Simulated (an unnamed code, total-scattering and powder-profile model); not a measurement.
**MoBrN: what the settings do to G(r)**

Space group R-3m (no. 166), a = 3.5080 Å, c = 31.9372 Å.

| site | atom | x | y | z |
| --- | --- | --- | --- | --- |
| 6c | Mo | 1/3 | 2/3 | 0.7960 |
| 6c | Br | 2/3 | 1/3 | 0.7354 |
| 6c | N | 1/3 | 2/3 | 0.8602 |

A made-up structure: cell and coordinates come from a PBE relaxation of a made-up starting structure.

Simulated PDF in the usual small-box form: Gaussian pair peaks weighted by bi bj/⟨b⟩² (atomic numbers for X-rays), the baseline −4πρ₀r, resolution damping and a Fourier cut at Qmax. Base settings: X-ray weights (bi = Z), Uiso Mo 0.0059, Br 0.006, N 0.0097 Å², Qmax 24 Å⁻¹, Qdamp 0.04 Å⁻¹, Qbroad 0.01 Å⁻¹, δ₂ 2.5 Å², r up to 10.0 Å.

Maxima of clear prominence from the shortest distance on (24 at most), r in Å (G in Å⁻²): 2.05 (0.9), 2.80 (3.9), 3.13 (1.7), 3.50 (6.4), 4.07 (-0.8), 4.74 (2.7), 5.89 (4.4), 6.95 (3.9), 7.57 (2.5), 8.39 (2.7), 9.27 (5.4), 9.74 (-0.4).

Change: the Mo site 1 moved by 0.1483 Å.

Maxima: 2.10 (0.6), 2.70 (4.4), 3.49 (7.5), 4.43 (0.9), 4.87 (2.5), 5.66 (2.0), 6.03 (6.2), 6.50 (-1.2), 6.99 (4.9), 7.47 (1.2), 8.21 (-0.3), 8.60 (1.7), 9.27 (5.0), 9.92 (-0.6). Against the base, the maximum nearest 2.05 Å goes from 0.9 to 0.6 Å⁻² (shells may merge or split there), the r.m.s. of G beyond 7.0 Å goes from 2.57 to 1.99 and the largest change of G is -4.2 Å⁻², at 5.8 Å. Distances to the moved atoms change, so their peaks shift or split.

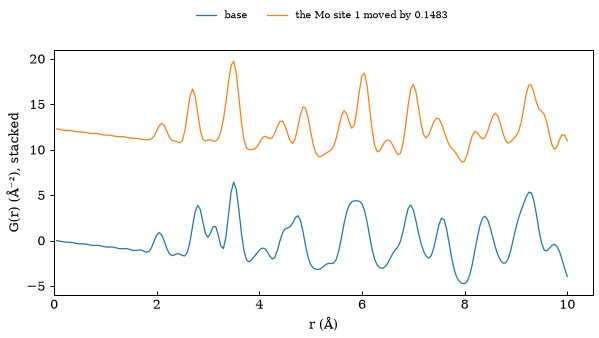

The run (unnamed code, cell relaxation, PBE, MoBrN, 6 atoms, k-mesh 8×8×8, cutoff 420 eV) took 37 s on 4 threads of Arm Neoverse V2, shared host.

[A formula made up here can match a known compound.]
